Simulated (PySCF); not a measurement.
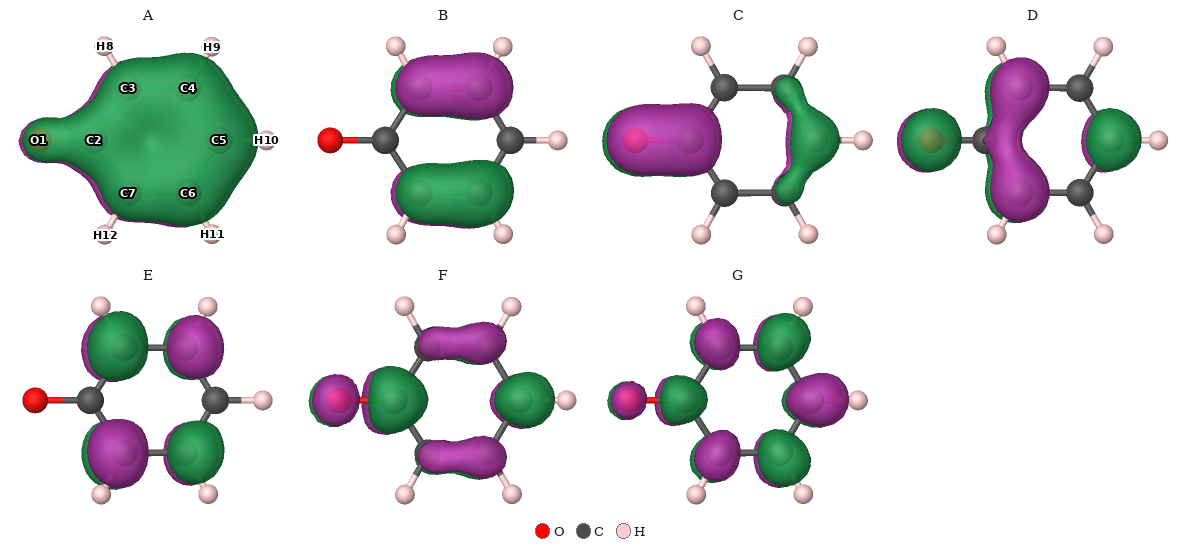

Figure 1: C₆H₅O, charge −1, SMILES `[O-]c1ccccc1`. Natural orbitals of the π active space, CASSCF(8,7), triplet state at the geometry of the singlet, in order of falling occupation.

Level of theory: 6-31G* basis (PySCF), at a geometry from GFN2-xTB. No frequency check shows the geometry to be a minimum. The basis has no diffuse functions, which an anion needs.

Cartesian coordinates (Å):

```
O1       2.3239    0.0000    0.0000
C2       1.0627   -0.0000    0.0000
C3       0.2844   -1.2024    0.0000
C4      -1.0879   -1.1925    0.0000
C5      -1.8018   -0.0000    0.0000
C6      -1.0880    1.1924    0.0000
C7       0.2843    1.2024    0.0000
H8       0.8194   -2.1472    0.0000
H9      -1.6322   -2.1365    0.0000
H10     -2.8871    0.0000    0.0000
H11     -1.6323    2.1364    0.0000
H12      0.8194    2.1472    0.0000
```

Q: What are the natural occupation numbers?

A: A 1.97, B 1.96, C 1.93, D 1.01, E 1.00, F 0.08, G 0.05.

Q: Where does the lowest triplet lie relative to the singlet, at this geometry and within this active space?

A: 3.67 eV above it by strongly contracted NEVPT2 (+3.52 eV by CASSCF); a small basis tends to put such gaps a few tenths of an eV too high. This is a vertical energy for π states alone; a state that uses lone pairs or σ orbitals may lie lower.

Run time: the PySCF run behind this (12 atoms in its input) took 62 s of wall time on one thread of AMD EPYC 7571. The host was shared, so the time is rough.
